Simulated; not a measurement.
**CH8SSi: molecular dynamics (part 1 of 4)**

CH8SSi, computed with RKS PBE/def2-SVP.

It belongs to a series of runs on one base structure; here: dynamics from the highest image of the converged band. Figures and captions count atoms from 1; the log counts them from 0 in places.

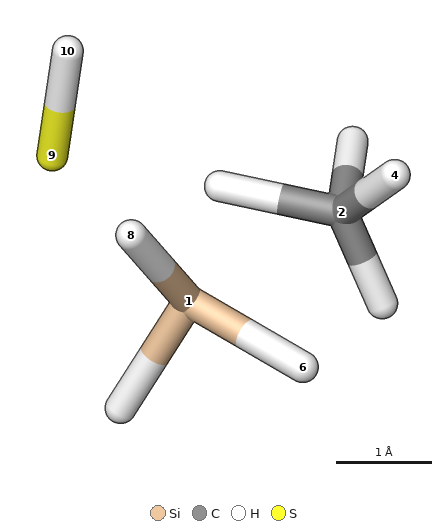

Fig. 1: The starting structure (stick view, seen at a tilt; atoms are numbered from 1 in the order of the input). Bond lengths as drawn: C–H 1.11 to 1.33 Å, H–S 1.36 Å and H–Si 1.50 to 1.53 Å.

**Input**
```yaml
crystal:
  periodic: [false, false, false]
  atoms:
    - { symbol: Si, position_ang: [-0.203001, 0.062468, 0.001601] }
    - { symbol: C, position_ang: [-0.135865, 0.018046, 2.214162] }
    - { symbol: H, position_ang: [-0.820385, 0.180783, 3.078488] }
    - { symbol: H, position_ang: [0.239223, -1.020772, 2.27822] }
    - { symbol: H, position_ang: [0.687711, 0.751642, 2.29676] }
    - { symbol: H, position_ang: [1.265373, -0.310037, 0.182798] }
    - { symbol: H, position_ang: [-0.128129, 1.431997, -0.605397] }
    - { symbol: H, position_ang: [-0.706185, -1.104874, -0.800551] }
    - { symbol: S, position_ang: [-2.659851, 0.643581, 0.488948] }
    - { symbol: H, position_ang: [-3.051027, -0.654865, 0.629371] }
    - { symbol: H, position_ang: [-1.231364, 0.310831, 1.528601] }
basis:
  gaussian: { orbitals: def2-SVP }
hamiltonian:
  xc: pbe
md:
  timestep: 0.5
  n_steps: 200
  ensemble: nve
  temperature: 100.0
  initial_velocities: maxwell_boltzmann
  seed: 8128
```

Command:
```bash
dft run input.yaml --threads 2 --pin off --max-ram 3072MiB --backend cpu --events-out ev --progress --plain --runs-dir out
```

**Output**
```
Engine: dft, x86_64-unknown-linux-gnu
Functional definition: PBE
  parameter kappa = 0.804
  parameter beta = 0.06672455060314922
  exchange = pbe_x(kappa = kappa, mu = beta*pi^2/3)
  correlation = pbe_c(beta = beta)
1023 factors; their error is unknown
mean field evaluation 1: about -19854.9689 eV, gradient 4.8e1 eV
mean field evaluation 2: about -19846.8603 eV, gradient 6.7e1 eV
mean field evaluation 4: about -19860.6514 eV, gradient 5.5e0 eV
mean field evaluation 8: about -19860.7572 eV, gradient 3.1e-1 eV
mean field evaluation 16: about -19860.6945 eV, gradient 2.5e-4 eV
mean field -19860.69448242 eV, -729.8670601669 hartree, gradient 1.4e-5 eV, S^2 0.000000; 0 other end points of the search recorded, 0 dependent functions left out
the calculation of the forces begins
reference -19860.69451655 eV, -729.8670614209 hartree; 22, 22 occupied and 68, 68 virtual orbitals, 1023 factors
md step     0: t =     0.00 fs  T =   100.0 K  F+E_penalty+E_count = -19860.69448242 eV  E_kin = 0.116334 eV  conserved = -19860.57814843 eV  (28 SCF iters)
these checks for a lower state are left out or cut short: starts, cluster_reference, orbital_swaps, neighbouring_geometries, increment
1023 factors; their error is unknown
mean field -19860.69223772 eV, -729.8669776755 hartree, gradient 8.2e-6 eV, S^2 0.000000; 0 other end points of the search recorded, 0 dependent functions left out
the calculation of the forces begins
reference -19860.69227187 eV, -729.8669789306 hartree; 22, 22 occupied and 68, 68 virtual orbitals, 1023 factors
md step     1: t =     0.50 fs  T =    98.1 K  F+E_penalty+E_count = -19860.69223772 eV  E_kin = 0.114124 eV  conserved = -19860.57811399 eV  (31 SCF iters)
[... from here on the SCF iterations and repeated set-up lines of each step are left out, up to the last step ...]
md step     2: t =     1.00 fs  T =    92.9 K  F+E_penalty+E_count = -19860.68609827 eV  E_kin = 0.108069 eV  conserved = -19860.57802971 eV  (31 SCF iters)
md step     3: t =     1.50 fs  T =    85.5 K  F+E_penalty+E_count = -19860.67738272 eV  E_kin = 0.099463 eV  conserved = -19860.57791923 eV  (31 SCF iters)
md step     4: t =     2.00 fs  T =    77.4 K  F+E_penalty+E_count = -19860.66782585 eV  E_kin = 0.090016 eV  conserved = -19860.57780967 eV  (31 SCF iters)
md step     5: t =     2.50 fs  T =    70.0 K  F+E_penalty+E_count = -19860.65915097 eV  E_kin = 0.081425 eV  conserved = -19860.57772550 eV  (31 SCF iters)
md step     6: t =     3.00 fs  T =    64.5 K  F+E_penalty+E_count = -19860.65269181 eV  E_kin = 0.075010 eV  conserved = -19860.57768180 eV  (31 SCF iters)
md step     7: t =     3.50 fs  T =    61.4 K  F+E_penalty+E_count = -19860.64914386 eV  E_kin = 0.071460 eV  conserved = -19860.57768407 eV  (30 SCF iters)
md step     8: t =     4.00 fs  T =    60.8 K  F+E_penalty+E_count = -19860.64847559 eV  E_kin = 0.070748 eV  conserved = -19860.57772734 eV  (30 SCF iters)
md step     9: t =     4.50 fs  T =    62.1 K  F+E_penalty+E_count = -19860.65000709 eV  E_kin = 0.072209 eV  conserved = -19860.57779785 eV  (31 SCF iters)
md step    10: t =     5.00 fs  T =    64.3 K  F+E_penalty+E_count = -19860.65263103 eV  E_kin = 0.074755 eV  conserved = -19860.57787554 eV  (31 SCF iters)
md step    11: t =     5.50 fs  T =    66.4 K  F+E_penalty+E_count = -19860.65513102 eV  E_kin = 0.077192 eV  conserved = -19860.57793873 eV  (31 SCF iters)
md step    12: t =     6.00 fs  T =    67.5 K  F+E_penalty+E_count = -19860.65652802 eV  E_kin = 0.078559 eV  conserved = -19860.57796856 eV  (31 SCF iters)
md step    13: t =     6.50 fs  T =    67.4 K  F+E_penalty+E_count = -19860.65637210 eV  E_kin = 0.078416 eV  conserved = -19860.57795600 eV  (31 SCF iters)
md step    14: t =     7.00 fs  T =    66.2 K  F+E_penalty+E_count = -19860.65488127 eV  E_kin = 0.076976 eV  conserved = -19860.57790485 eV  (30 SCF iters)
md step    15: t =     7.50 fs  T =    64.5 K  F+E_penalty+E_count = -19860.65286389 eV  E_kin = 0.075029 eV  conserved = -19860.57783478 eV  (30 SCF iters)
md step    16: t =     8.00 fs  T =    63.3 K  F+E_penalty+E_count = -19860.65141483 eV  E_kin = 0.073642 eV  conserved = -19860.57777243 eV  (29 SCF iters)
md step    17: t =     8.50 fs  T =    63.4 K  F+E_penalty+E_count = -19860.65149883 eV  E_kin = 0.073757 eV  conserved = -19860.57774141 eV  (30 SCF iters)
md step    18: t =     9.00 fs  T =    65.2 K  F+E_penalty+E_count = -19860.65359859 eV  E_kin = 0.075849 eV  conserved = -19860.57774918 eV  (28 SCF iters)
md step    19: t =     9.50 fs  T =    68.6 K  F+E_penalty+E_count = -19860.65760889 eV  E_kin = 0.079827 eV  conserved = -19860.57778182 eV  (29 SCF iters)
md step    20: t =    10.00 fs  T =    73.3 K  F+E_penalty+E_count = -19860.66304063 eV  E_kin = 0.085228 eV  conserved = -19860.57781288 eV  (30 SCF iters)
md step    21: t =    10.50 fs  T =    78.7 K  F+E_penalty+E_count = -19860.66942701 eV  E_kin = 0.091611 eV  conserved = -19860.57781563 eV  (29 SCF iters)
md step    22: t =    11.00 fs  T =    85.1 K  F+E_penalty+E_count = -19860.67673415 eV  E_kin = 0.098958 eV  conserved = -19860.57777582 eV  (29 SCF iters)
md step    23: t =    11.50 fs  T =    92.7 K  F+E_penalty+E_count = -19860.68558690 eV  E_kin = 0.107890 eV  conserved = -19860.57769698 eV  (28 SCF iters)
md step    24: t =    12.00 fs  T =   102.8 K  F+E_penalty+E_count = -19860.69722802 eV  E_kin = 0.119632 eV  conserved = -19860.57759649 eV  (29 SCF iters)
md step    25: t =    12.50 fs  T =   116.7 K  F+E_penalty+E_count = -19860.71325400 eV  E_kin = 0.135755 eV  conserved = -19860.57749943 eV  (28 SCF iters)
md step    26: t =    13.00 fs  T =   135.6 K  F+E_penalty+E_count = -19860.73523515 eV  E_kin = 0.157805 eV  conserved = -19860.57743024 eV  (28 SCF iters)
md step    27: t =    13.50 fs  T =   160.7 K  F+E_penalty+E_count = -19860.76434110 eV  E_kin = 0.186933 eV  conserved = -19860.57740823 eV  (29 SCF iters)
md step    28: t =    14.00 fs  T =   192.2 K  F+E_penalty+E_count = -19860.80104734 eV  E_kin = 0.223601 eV  conserved = -19860.57744656 eV  (29 SCF iters)
md step    29: t =    14.50 fs  T =   229.8 K  F+E_penalty+E_count = -19860.84494173 eV  E_kin = 0.267387 eV  conserved = -19860.57755511 eV  (29 SCF iters)
md step    30: t =    15.00 fs  T =   272.4 K  F+E_penalty+E_count = -19860.89460025 eV  E_kin = 0.316858 eV  conserved = -19860.57774228 eV  (27 SCF iters)
md step    31: t =    15.50 fs  T =   317.6 K  F+E_penalty+E_count = -19860.94749892 eV  E_kin = 0.369482 eV  conserved = -19860.57801690 eV  (28 SCF iters)
md step    32: t =    16.00 fs  T =   362.4 K  F+E_penalty+E_count = -19860.99995322 eV  E_kin = 0.421574 eV  conserved = -19860.57837916 eV  (28 SCF iters)
md step    33: t =    16.50 fs  T =   402.6 K  F+E_penalty+E_count = -19861.04718752 eV  E_kin = 0.468377 eV  conserved = -19860.57881068 eV  (28 SCF iters)
md step    34: t =    17.00 fs  T =   433.7 K  F+E_penalty+E_count = -19861.08373752 eV  E_kin = 0.504496 eV  conserved = -19860.57924160 eV  (28 SCF iters)
md step    35: t =    17.50 fs  T =   451.3 K  F+E_penalty+E_count = -19861.10455840 eV  E_kin = 0.525022 eV  conserved = -19860.57953639 eV  (27 SCF iters)
md step    36: t =    18.00 fs  T =   453.5 K  F+E_penalty+E_count = -19861.10708077 eV  E_kin = 0.527581 eV  conserved = -19860.57949980 eV  (27 SCF iters)
md step    37: t =    18.50 fs  T =   442.7 K  F+E_penalty+E_count = -19861.09398941 eV  E_kin = 0.515028 eV  conserved = -19860.57896121 eV  (28 SCF iters)
md step    38: t =    19.00 fs  T =   427.6 K  F+E_penalty+E_count = -19861.07539678 eV  E_kin = 0.497448 eV  conserved = -19860.57794871 eV  (27 SCF iters)
md step    39: t =    19.50 fs  T =   422.2 K  F+E_penalty+E_count = -19861.06795961 eV  E_kin = 0.491129 eV  conserved = -19860.57683051 eV  (28 SCF iters)
md step    40: t =    20.00 fs  T =   440.9 K  F+E_penalty+E_count = -19861.08912063 eV  E_kin = 0.512909 eV  conserved = -19860.57621200 eV  (28 SCF iters)
md step    41: t =    20.50 fs  T =   491.4 K  F+E_penalty+E_count = -19861.14824060 eV  E_kin = 0.571716 eV  conserved = -19860.57652459 eV  (28 SCF iters)
md step    42: t =    21.00 fs  T =   569.8 K  F+E_penalty+E_count = -19861.24048564 eV  E_kin = 0.662833 eV  conserved = -19860.57765232 eV  (28 SCF iters)
md step    43: t =    21.50 fs  T =   661.5 K  F+E_penalty+E_count = -19861.34858906 eV  E_kin = 0.769573 eV  conserved = -19860.57901565 eV  (28 SCF iters)
md step    44: t =    22.00 fs  T =   749.0 K  F+E_penalty+E_count = -19861.45130813 eV  E_kin = 0.871288 eV  conserved = -19860.58002056 eV  (28 SCF iters)
md step    45: t =    22.50 fs  T =   818.3 K  F+E_penalty+E_count = -19861.53231522 eV  E_kin = 0.951913 eV  conserved = -19860.58040175 eV  (27 SCF iters)
md step    46: t =    23.00 fs  T =   863.3 K  F+E_penalty+E_count = -19861.58450604 eV  E_kin = 1.004275 eV  conserved = -19860.58023114 eV  (27 SCF iters)
md step    47: t =    23.50 fs  T =   885.0 K  F+E_penalty+E_count = -19861.60932187 eV  E_kin = 1.029587 eV  conserved = -19860.57973495 eV  (28 SCF iters)
md step    48: t =    24.00 fs  T =   889.2 K  F+E_penalty+E_count = -19861.61355270 eV  E_kin = 1.034421 eV  conserved = -19860.57913197 eV  (28 SCF iters)
md step    49: t =    24.50 fs  T =   883.2 K  F+E_penalty+E_count = -19861.60603495 eV  E_kin = 1.027469 eV  conserved = -19860.57856601 eV  (28 SCF iters)
md step    50: t =    25.00 fs  T =   874.4 K  F+E_penalty+E_count = -19861.59537437 eV  E_kin = 1.017271 eV  conserved = -19860.57810384 eV  (26 SCF iters)
md step    51: t =    25.50 fs  T =   869.1 K  F+E_penalty+E_count = -19861.58879355 eV  E_kin = 1.011032 eV  conserved = -19860.57776182 eV  (27 SCF iters)
md step    52: t =    26.00 fs  T =   871.8 K  F+E_penalty+E_count = -19861.59175120 eV  E_kin = 1.014216 eV  conserved = -19860.57753533 eV  (27 SCF iters)
md step    53: t =    26.50 fs  T =   885.8 K  F+E_penalty+E_count = -19861.60792371 eV  E_kin = 1.030507 eV  conserved = -19860.57741719 eV  (27 SCF iters)
md step    54: t =    27.00 fs  T =   912.8 K  F+E_penalty+E_count = -19861.63926574 eV  E_kin = 1.061860 eV  conserved = -19860.57740546 eV  (27 SCF iters)
md step    55: t =    27.50 fs  T =   952.9 K  F+E_penalty+E_count = -19861.68601658 eV  E_kin = 1.108511 eV  conserved = -19860.57750535 eV  (28 SCF iters)
md step    56: t =    28.00 fs  T =  1004.8 K  F+E_penalty+E_count = -19861.74662379 eV  E_kin = 1.168897 eV  conserved = -19860.57772656 eV  (27 SCF iters)
md step    57: t =    28.50 fs  T =  1065.5 K  F+E_penalty+E_count = -19861.81761949 eV  E_kin = 1.239542 eV  conserved = -19860.57807700 eV  (27 SCF iters)
md step    58: t =    29.00 fs  T =  1130.3 K  F+E_penalty+E_count = -19861.89353637 eV  E_kin = 1.314981 eV  conserved = -19860.57855565 eV  (26 SCF iters)
md step    59: t =    29.50 fs  T =  1193.0 K  F+E_penalty+E_count = -19861.96700728 eV  E_kin = 1.387875 eV  conserved = -19860.57913231 eV  (28 SCF iters)
md step    60: t =    30.00 fs  T =  1246.1 K  F+E_penalty+E_count = -19862.02932021 eV  E_kin = 1.449596 eV  conserved = -19860.57972458 eV  (28 SCF iters)
md step    61: t =    30.50 fs  T =  1282.2 K  F+E_penalty+E_count = -19862.07177527 eV  E_kin = 1.491601 eV  conserved = -19860.58017417 eV  (27 SCF iters)
md step    62: t =    31.00 fs  T =  1296.2 K  F+E_penalty+E_count = -19862.08813359 eV  E_kin = 1.507879 eV  conserved = -19860.58025493 eV  (27 SCF iters)
md step    63: t =    31.50 fs  T =  1287.8 K  F+E_penalty+E_count = -19862.07793340 eV  E_kin = 1.498169 eV  conserved = -19860.57976422 eV  (27 SCF iters)
md step    64: t =    32.00 fs  T =  1264.1 K  F+E_penalty+E_count = -19862.04924672 eV  E_kin = 1.470538 eV  conserved = -19860.57870877 eV  (27 SCF iters)
md step    65: t =    32.50 fs  T =  1238.5 K  F+E_penalty+E_count = -19862.01822789 eV  E_kin = 1.440762 eV  conserved = -19860.57746576 eV  (27 SCF iters)
md step    66: t =    33.00 fs  T =  1226.4 K  F+E_penalty+E_count = -19862.00337624 eV  E_kin = 1.426696 eV  conserved = -19860.57668068 eV  (27 SCF iters)
md step    67: t =    33.50 fs  T =  1237.3 K  F+E_penalty+E_count = -19862.01621081 eV  E_kin = 1.439379 eV  conserved = -19860.57683216 eV  (27 SCF iters)
md step    68: t =    34.00 fs  T =  1269.4 K  F+E_penalty+E_count = -19862.05453689 eV  E_kin = 1.476715 eV  conserved = -19860.57782187 eV  (26 SCF iters)
md step    69: t =    34.50 fs  T =  1310.7 K  F+E_penalty+E_count = -19862.10385297 eV  E_kin = 1.524792 eV  conserved = -19860.57906101 eV  (26 SCF iters)
md step    70: t =    35.00 fs  T =  1345.9 K  F+E_penalty+E_count = -19862.14571750 eV  E_kin = 1.565769 eV  conserved = -19860.57994823 eV  (26 SCF iters)
md step    71: t =    35.50 fs  T =  1363.6 K  F+E_penalty+E_count = -19862.16651534 eV  E_kin = 1.586286 eV  conserved = -19860.58022901 eV  (27 SCF iters)
md step    72: t =    36.00 fs  T =  1359.4 K  F+E_penalty+E_count = -19862.16146951 eV  E_kin = 1.581477 eV  conserved = -19860.57999233 eV  (27 SCF iters)
md step    73: t =    36.50 fs  T =  1336.0 K  F+E_penalty+E_count = -19862.13364725 eV  E_kin = 1.554173 eV  conserved = -19860.57947446 eV  (27 SCF iters)
md step    74: t =    37.00 fs  T =  1299.5 K  F+E_penalty+E_count = -19862.09060882 eV  E_kin = 1.511715 eV  conserved = -19860.57889337 eV  (27 SCF iters)
md step    75: t =    37.50 fs  T =  1257.4 K  F+E_penalty+E_count = -19862.04113767 eV  E_kin = 1.462753 eV  conserved = -19860.57838493 eV  (27 SCF iters)
md step    76: t =    38.00 fs  T =  1216.4 K  F+E_penalty+E_count = -19861.99310934 eV  E_kin = 1.415105 eV  conserved = -19860.57800438 eV  (26 SCF iters)
md step    77: t =    38.50 fs  T =  1181.8 K  F+E_penalty+E_count = -19861.95254830 eV  E_kin = 1.374795 eV  conserved = -19860.57775318 eV  (27 SCF iters)
md step    78: t =    39.00 fs  T =  1156.9 K  F+E_penalty+E_count = -19861.92351201 eV  E_kin = 1.345905 eV  conserved = -19860.57760711 eV  (26 SCF iters)
md step    79: t =    39.50 fs  T =  1144.0 K  F+E_penalty+E_count = -19861.90840785 eV  E_kin = 1.330873 eV  conserved = -19860.57753481 eV  (26 SCF iters)
md step    80: t =    40.00 fs  T =  1144.1 K  F+E_penalty+E_count = -19861.90844082 eV  E_kin = 1.330929 eV  conserved = -19860.57751134 eV  (26 SCF iters)
md step    81: t =    40.50 fs  T =  1157.4 K  F+E_penalty+E_count = -19861.92396383 eV  E_kin = 1.346434 eV  conserved = -19860.57752979 eV  (26 SCF iters)
md step    82: t =    41.00 fs  T =  1183.6 K  F+E_penalty+E_count = -19861.95457496 eV  E_kin = 1.376969 eV  conserved = -19860.57760555 eV  (26 SCF iters)
md step    83: t =    41.50 fs  T =  1221.6 K  F+E_penalty+E_count = -19861.99891253 eV  E_kin = 1.421147 eV  conserved = -19860.57776598 eV  (27 SCF iters)
md step    84: t =    42.00 fs  T =  1268.9 K  F+E_penalty+E_count = -19862.05424707 eV  E_kin = 1.476205 eV  conserved = -19860.57804242 eV  (27 SCF iters)
md step    85: t =    42.50 fs  T =  1321.7 K  F+E_penalty+E_count = -19862.11605511 eV  E_kin = 1.537608 eV  conserved = -19860.57844664 eV  (26 SCF iters)
md step    86: t =    43.00 fs  T =  1374.4 K  F+E_penalty+E_count = -19862.17789082 eV  E_kin = 1.598939 eV  conserved = -19860.57895195 eV  (26 SCF iters)
md step    87: t =    43.50 fs  T =  1420.4 K  F+E_penalty+E_count = -19862.23187128 eV  E_kin = 1.652400 eV  conserved = -19860.57947135 eV  (27 SCF iters)
md step    88: t =    44.00 fs  T =  1452.9 K  F+E_penalty+E_count = -19862.27005770 eV  E_kin = 1.690207 eV  conserved = -19860.57985026 eV  (27 SCF iters)
md step    89: t =    44.50 fs  T =  1467.3 K  F+E_penalty+E_count = -19862.28680803 eV  E_kin = 1.706918 eV  conserved = -19860.57988970 eV  (27 SCF iters)
md step    90: t =    45.00 fs  T =  1463.3 K  F+E_penalty+E_count = -19862.28170715 eV  E_kin = 1.702283 eV  conserved = -19860.57942440 eV  (27 SCF iters)
md step    91: t =    45.50 fs  T =  1447.0 K  F+E_penalty+E_count = -19862.26184128 eV  E_kin = 1.683373 eV  conserved = -19860.57846864 eV  (27 SCF iters)
md step    92: t =    46.00 fs  T =  1430.4 K  F+E_penalty+E_count = -19862.24134271 eV  E_kin = 1.664002 eV  conserved = -19860.57734068 eV  (27 SCF iters)
md step    93: t =    46.50 fs  T =  1426.9 K  F+E_penalty+E_count = -19862.23661239 eV  E_kin = 1.660027 eV  conserved = -19860.57658564 eV  (26 SCF iters)
md step    94: t =    47.00 fs  T =  1445.7 K  F+E_penalty+E_count = -19862.25850579 eV  E_kin = 1.681870 eV  conserved = -19860.57663585 eV  (26 SCF iters)
md step    95: t =    47.50 fs  T =  1486.1 K  F+E_penalty+E_count = -19862.30626798 eV  E_kin = 1.728801 eV  conserved = -19860.57746731 eV  (26 SCF iters)
md step    96: t =    48.00 fs  T =  1538.0 K  F+E_penalty+E_count = -19862.36786258 eV  E_kin = 1.789242 eV  conserved = -19860.57862070 eV  (27 SCF iters)
md step    97: t =    48.50 fs  T =  1587.6 K  F+E_penalty+E_count = -19862.42642502 eV  E_kin = 1.846862 eV  conserved = -19860.57956314 eV  (27 SCF iters)
md step    98: t =    49.00 fs  T =  1622.8 K  F+E_penalty+E_count = -19862.46793133 eV  E_kin = 1.887923 eV  conserved = -19860.58000872 eV  (26 SCF iters)
md step    99: t =    49.50 fs  T =  1638.0 K  F+E_penalty+E_count = -19862.48553125 eV  E_kin = 1.905566 eV  conserved = -19860.57996567 eV  (27 SCF iters)
md step   100: t =    50.00 fs  T =  1633.3 K  F+E_penalty+E_count = -19862.47966480 eV  E_kin = 1.900063 eV  conserved = -19860.57960168 eV  (26 SCF iters)
md step   101: t =    50.50 fs  T =  1613.1 K  F+E_penalty+E_count = -19862.45574157 eV  E_kin = 1.876640 eV  conserved = -19860.57910145 eV  (26 SCF iters)
md step   102: t =    51.00 fs  T =  1584.1 K  F+E_penalty+E_count = -19862.42142181 eV  E_kin = 1.842823 eV  conserved = -19860.57859841 eV  (26 SCF iters)
md step   103: t =    51.50 fs  T =  1552.8 K  F+E_penalty+E_count = -19862.38455240 eV  E_kin = 1.806383 eV  conserved = -19860.57816952 eV  (26 SCF iters)
md step   104: t =    52.00 fs  T =  1525.0 K  F+E_penalty+E_count = -19862.35192171 eV  E_kin = 1.774071 eV  conserved = -19860.57785046 eV  (26 SCF iters)
md step   105: t =    52.50 fs  T =  1505.1 K  F+E_penalty+E_count = -19862.32863547 eV  E_kin = 1.750981 eV  conserved = -19860.57765461 eV  (26 SCF iters)
md step   106: t =    53.00 fs  T =  1495.9 K  F+E_penalty+E_count = -19862.31787322 eV  E_kin = 1.740295 eV  conserved = -19860.57757845 eV  (26 SCF iters)
```

Timing: the PBE/def2-SVP dynamics run behind this (11 atoms in its input) took 3 min on 2 threads of Intel Xeon Platinum 8488C (Sapphire Rapids), with a peak memory of 0.14 GiB. The host was shared with other jobs. The program was a development build.
